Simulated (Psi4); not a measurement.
# CCSD(T)/6-31G(d) (spherical functions) run of C3H6O2 (SMILES COC(C)=O)

Aim: the energy change on altering one bond length of C3H6O2 at CCSD(T)/6-31G* (spherical functions), from 2 runs. 

The calculation is run with Psi4 1.11.

**1. Starting point**

C3H6O2 has 11 atoms, charge 0, and is taken as a singlet. As SMILES, `COC(C)=O`. The coordinates come from a PBE0-D4/def2-TZVP relaxation. This is one conformer, not always the lowest.

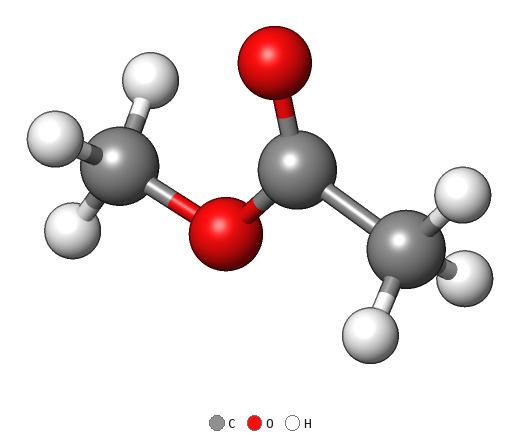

Viewed from a chosen angle; carbon grey, oxygen red, hydrogen white.

**2. A single-point energy at CCSD(T)/6-31G(d) (spherical functions)**

Input file job.py:

```python
import psi4

psi4.set_memory('1600 MB')
psi4.set_num_threads(1)
psi4.core.set_output_file('psi4.out', False)

molecule = psi4.geometry("""
0 1
C     -2.72233946     1.88349003     1.05427820
O     -1.21830643    -0.31312762     0.66839613
C      0.99286211     0.08465973    -0.50493482
C      2.42792012    -2.33437868    -0.81655066
O      1.68658057     2.13255593    -1.19506280
H     -1.71719413     3.25826578     2.21589285
H     -3.19930633     2.76391343    -0.74776463
H     -4.42328194     1.23966034     2.01218038
H      2.79112549    -3.17719653     1.03084560
H      4.20199501    -1.96077983    -1.78163379
H      1.30353308    -3.68458800    -1.89709606
units bohr
symmetry c1
no_reorient
no_com
""")

psi4.set_options({
    'basis': '6-31G*',
    'reference': 'rhf',
    'puream': True,
    'e_convergence': 1e-09,
    'd_convergence': 1e-08,
    'scf_type': 'pk',
    'num_frozen_docc': 5,
})

e_tot, wfn = psi4.energy("ccsd(t)", return_wfn=True)
print(f'ccsd(t) energy: {e_tot:.10f} Eh')
```

Started as:

```console
$ python job.py
```

psi4.out:

```text
[...]
  Running in c1 symmetry.
[...]
  Nuclear repulsion =  182.525135051953697
[...]
  Multiplicity = 1
[...]
  Nalpha       = 20
  Nbeta        = 20
[...]
    Number of basis functions: 82
[...]
   @RHF iter   1:  -266.69785087301511   -8.33622e-01   6.45840e-03 ADIIS/DIIS
[...]
   @RHF iter  13:  -266.83432011130327   -1.08002e-12   4.00272e-09 DIIS
[...]
    Orbital Energies [Eh]
    ---------------------
    Doubly Occupied:
       1A    -20.604325     2A    -20.547615     3A    -11.379886
       4A    -11.281296     5A    -11.235218     6A     -1.463672
       7A     -1.358839     8A     -1.035535     9A     -0.947650
      10A     -0.776359    11A     -0.693705    12A     -0.676545
      13A     -0.674767    14A     -0.592690    15A     -0.589838
      16A     -0.558382    17A     -0.525287    18A     -0.519938
      19A     -0.457455    20A     -0.444193
[...]
  @RHF Final Energy:  -266.83432011130327
   => Energetics <=
    Nuclear Repulsion Energy =            182.5251350519536970
    One-Electron Energy =                -725.9925231047020588
    Two-Electron Energy =                 276.6330679414450628
    Total Energy =                       -266.8343201113032706
[...]
 Multipole Moments:
 ------------------------------------------------------------------------------------
     Multipole            Electronic (a.u.)      Nuclear  (a.u.)        Total (a.u.)
 ------------------------------------------------------------------------------------
 L = 1.  Multiply by 2.5417464519 to convert [e a0] to [Debye]
 Dipole X            :         -7.2994034            6.8937209           -0.4056825
 Dipole Y            :        -11.3747754           10.7973282           -0.5774472
 Dipole Z            :          5.2848860           -4.9841527            0.3007333
 Magnitude           :                                                    0.7671141
[...]
      * MP2 total energy                      = -267.562133190983445
[...]
      * CCSD total energy                     = -267.598182458768747
[...]
      * CCSD(T) total energy                  = -267.620646412858605
```

The script printed:

```text
ccsd(t) energy: -267.6206464129 Eh
```

Run time: 53 s. Hardware: 1 thread of Intel Xeon Platinum 8259CL at 2.50GHz (Skylake/Cascade Lake), shared host; peak memory 0.46 GiB.

**3. The distorted shape at the same level**

Input file run_ase.py:

```python
import numpy as np
from ase.calculators.psi4 import Psi4
from ase import Atoms

mol = Atoms(['C', 'O', 'C', 'C', 'O', 'H', 'H', 'H', 'H', 'H', 'H'], positions=[
    [-1.866123, 0.414695, 0.066136],
    [-1.070223, -0.747705, -0.138064],
    [0.099877, -0.537205, -0.758964],
    [0.859277, -1.817305, -0.923864],
    [0.466977, 0.546495, -1.124164],
    [-0.908700, 1.724200, 1.172600],
    [-2.118523, 0.880595, -0.887464],
    [-2.766223, 0.073995, 0.573036],
    [1.051477, -2.263305, 0.053736],
    [1.798077, -1.619605, -1.434564],
    [0.264277, -2.531805, -1.495664],
])
calc = Psi4(atoms=mol, method='ccsd(t)', basis='6-31G*', memory='1600MB', num_threads=1, charge=0, multiplicity=1, label='c3h6o2')
calc.psi4.set_options({'puream': True, 'e_convergence': 1e-09, 'd_convergence': 1e-08, 'scf_type': 'pk', 'num_frozen_docc': 5})
mol.calc = calc

print(f'energy: {mol.get_potential_energy():.6f} eV')
```

Started as:

```console
$ python run_ase.py
```

c3h6o2.dat:

```text
[...]
  Running in c1 symmetry.
[...]
  Nuclear repulsion =  180.049590102337106
[...]
  Multiplicity = 1
[...]
  Nalpha       = 20
  Nbeta        = 20
[...]
    Number of basis functions: 82
[...]
   @RHF iter   1:  -266.54078274764930   -1.02926e+00   6.43858e-03 ADIIS/DIIS
[...]
   @RHF iter  13:  -266.68605859672391   -6.65068e-12   9.32105e-09 DIIS
[...]
    Orbital Energies [Eh]
    ---------------------
    Doubly Occupied:
       1A    -20.629979     2A    -20.554888     3A    -11.387538
       4A    -11.355504     5A    -11.240887     6A     -1.478364
       7A     -1.368987     8A     -1.040893     9A     -0.942789
      10A     -0.776857    11A     -0.703470    12A     -0.685838
      13A     -0.667755    14A     -0.602300    15A     -0.579211
      16A     -0.567328    17A     -0.539259    18A     -0.484241
      19A     -0.451441    20A     -0.372943
[...]
  @RHF Final Energy:  -266.68605859672391
   => Energetics <=
    Nuclear Repulsion Energy =            180.0495901023371061
    One-Electron Energy =                -720.6103536665958700
    Two-Electron Energy =                 273.8747049675348535
    Total Energy =                       -266.6860585967239103
[...]
 Multipole Moments:
 ------------------------------------------------------------------------------------
     Multipole            Electronic (a.u.)      Nuclear  (a.u.)        Total (a.u.)
 ------------------------------------------------------------------------------------
 L = 1.  Multiply by 2.5417464519 to convert [e a0] to [Debye]
 Dipole X            :          0.2330257           -0.7468470           -0.5138213
 Dipole Y            :          0.2632151           -1.2003062           -0.9370912
 Dipole Z            :         -1.2989131            1.2695093           -0.0294038
 Magnitude           :                                                    1.0691196
[...]
      * MP2 total energy                      = -267.432903068861151
[...]
      * CCSD total energy                     = -267.479315284099130
[...]
      * CCSD(T) total energy                  = -267.506619751238816
```

On the terminal:

```text
energy: -7279.225894 eV
```

Wall time 56 s (1 thread of Intel Xeon Platinum 8259CL at 2.50GHz (Skylake/Cascade Lake), shared host); peak memory 0.47 GiB.

**4. Results**

Level: CCSD(T)/6-31G* (spherical functions), 5 core orbitals frozen.

```
                                                         quantity          value
                                        first shape: total energy  -267.62065 Eh
                 first shape: HOMO energy (Hartree–Fock orbitals)      -12.09 eV
                 first shape: LUMO energy (Hartree–Fock orbitals)        5.17 eV
               first shape: HOMO–LUMO gap (Hartree–Fock orbitals)       17.25 eV
         first shape: correlation energy (5 core orbitals frozen)     -786.3 mEh
                                      first shape: (T) correction     -22.46 mEh
                                       first shape: T1 diagnostic          0.014
                                    distorted shape: total energy  -267.50662 Eh
             distorted shape: HOMO energy (Hartree–Fock orbitals)      -10.15 eV
             distorted shape: LUMO energy (Hartree–Fock orbitals)        2.31 eV
           distorted shape: HOMO–LUMO gap (Hartree–Fock orbitals)       12.45 eV
     distorted shape: correlation energy (5 core orbitals frozen)     -820.6 mEh
                                  distorted shape: (T) correction     -27.30 mEh
                                   distorted shape: T1 diagnostic          0.017
energy change with the C1–H6 bond stretched from 1.091 to 1.964 Å       3.103 eV
```

With the C1–H6 bond stretched from 1.091 to 1.964 Å the energy rises by 3.10 eV (72 kcal/mol). The first shape isn't relaxed at this level, so the change isn't measured from a minimum. A restricted reference can't describe the breaking bond well at this length. The triples (first shape) make up 2.9 % of the correlation energy. The triples (distorted shape) make up 3.3 % of the correlation energy.
